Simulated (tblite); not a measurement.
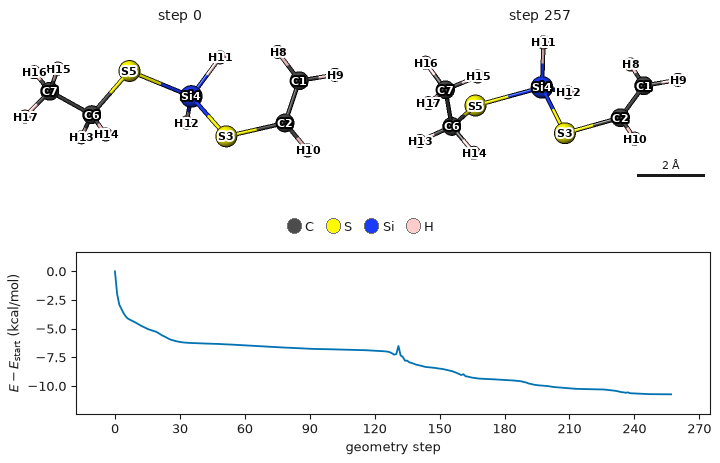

First and last geometry of a relaxation of C$_{4}$H$_{10}$S$_{2}$Si, with the history of the run. A ball-and-stick model, seen face on.

Computed with tblite 0.8.0, GFN2-xTB geometry optimisation, gas phase. 

Read the history and describe the run.

Answer. It converged. H15 moves most after the best rigid fit: 1.84 Å. Largest moves by element: H 1.84 Å, S 1.80 Å, C 1.08 Å, Si 0.41 Å. Near-neighbour distances that change, for instance: C2–S3 1.813 → 1.751 Å, C7–H16 1.117 → 1.088 Å, S3–Si4 2.131 → 2.156 Å, S5–C6 1.811 → 1.833 Å. Bond angles that change, for instance: Si4–S5–C6 112.9° → 103.4°, S5–C6–H13 113.7° → 104.3°, S5–Si4–H12 113.3° → 105.3°. Among other motions, groups turn about S5–C6 by about 110°, Si4–S5 by about 90°, C2–S3 by about 55°. After 257 geometry steps the energy has fallen by 10.7 kcal/mol.

The GFN2-xTB geometry optimisation behind this (17 atoms in its input) took 3.9 s of wall time on one thread of Arm Neoverse N1, with a peak memory of 0.18 GiB. The host was shared, so the time is rough.
